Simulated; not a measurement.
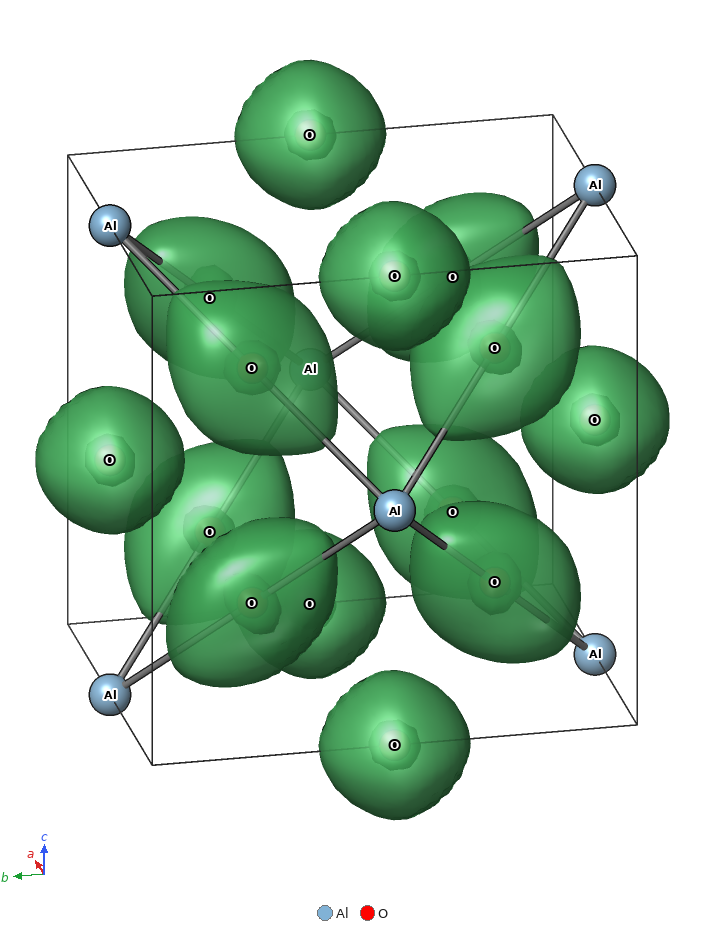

*AlO5. Isosurface of the ELF at 0.65 (green), seen at an oblique angle. Core shells and regions of very low density are left out. Sticks mark near contacts.*

Space group Immm; a structure generated by program, which may or may not match a known phase; computed without spin polarisation.

Level of theory: DFT PBE, scalar-relativistic, plane waves, PAW.

Core electrons are frozen (PAW), and the valence fields are smoothed inside the atomic spheres.

```cif
data_structure
_symmetry_space_group_name_H-M 'P 1'
_symmetry_Int_Tables_number 1
_cell_length_a 3.9605
_cell_length_b 5.0794
_cell_length_c 5.1686
_cell_angle_alpha 90.000
_cell_angle_beta 90.000
_cell_angle_gamma 90.000
_cell_volume 103.98
loop_
_atom_site_label
_atom_site_type_symbol
_atom_site_fract_x
_atom_site_fract_y
_atom_site_fract_z
_atom_site_occupancy
Al1 Al 0.50000 0.00000 0.00000 1
Al2 Al 0.00000 0.50000 0.50000 1
O1 O 0.25000 0.75000 0.25000 1
O2 O 0.75000 0.25000 0.75000 1
O3 O 0.25000 0.25000 0.25000 1
O4 O 0.75000 0.75000 0.75000 1
O5 O 0.75000 0.25000 0.25000 1
O6 O 0.25000 0.75000 0.75000 1
O7 O 0.25000 0.25000 0.75000 1
O8 O 0.75000 0.75000 0.25000 1
O9 O 0.00000 0.50000 0.00000 1
O10 O 0.50000 0.00000 0.50000 1
```

Question: Where are the electrons localised?

Answer: At this value the surface marks out eight regions on O in which the atom's valence shell and bonds are merged and two regions wrapped around O (the valence shell of each), counted in one cell of 12 atoms. Any copies at cell faces, edges or corners count once.

Values along some short contacts:
Al–O (2.06 Å): the ELF peaks at about 0.90 in the valence shell of O, 0.6 Å from its nucleus, and is about 0.70 at the midpoint.

Time and hardware: the PBE cell relaxation behind this (6 atoms in its input) took 4.1 min on one thread of Intel Xeon at 2.5 GHz (Skylake/Cascade Lake), with a peak memory of 0.56 GiB. The command was `dft run input.yaml --threads 1 --pin off --max-ram 2560MiB --backend cpu --events-out ev --progress --plain --runs-dir out`. The host was shared, so the time is rough. The program was a development build.
